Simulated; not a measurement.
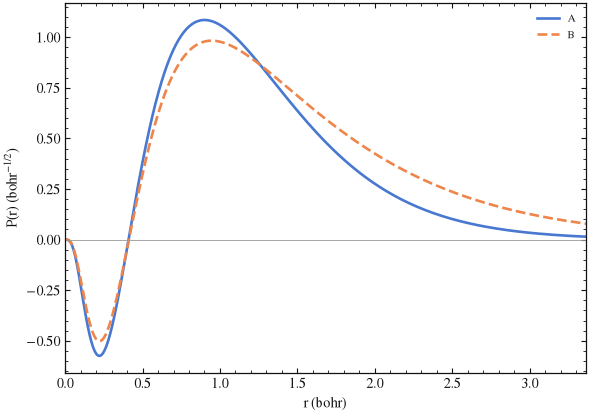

Two charge states of americium were computed: Am¹⁰⁺ in [Xe] 4f14 5d10 5f3 6s2 6p2 (open shells shared over both j by 2j + 1); Am⁴⁺ in [Rn] 5f5 (open shells shared over both j by 2j + 1). Computed with the in-house radial solver: Dirac Kohn-Sham, PBEsol, spin-unpolarised, spherical densities, point nucleus.

The plot shows P(r) = r R(r) of the 5f7/2 orbital in both runs (large components where relativistic).

> Assign A and B.

A is Am¹⁰⁺ in [Xe] 4f14 5d10 5f3 6s2 6p2 (open shells shared over both j by 2j + 1) (⟨r⟩ = 1.04 bohr, eigenvalue −142.9 eV); B is Am⁴⁺ in [Rn] 5f5 (open shells shared over both j by 2j + 1) (⟨r⟩ = 1.20 bohr, eigenvalue −43.8 eV). Fewer electrons screen less, so the orbital shrinks.

Of two timed runs behind this, the shorter took 0.23 s of wall time and the longer 0.24 s, on one thread (processor not recorded).
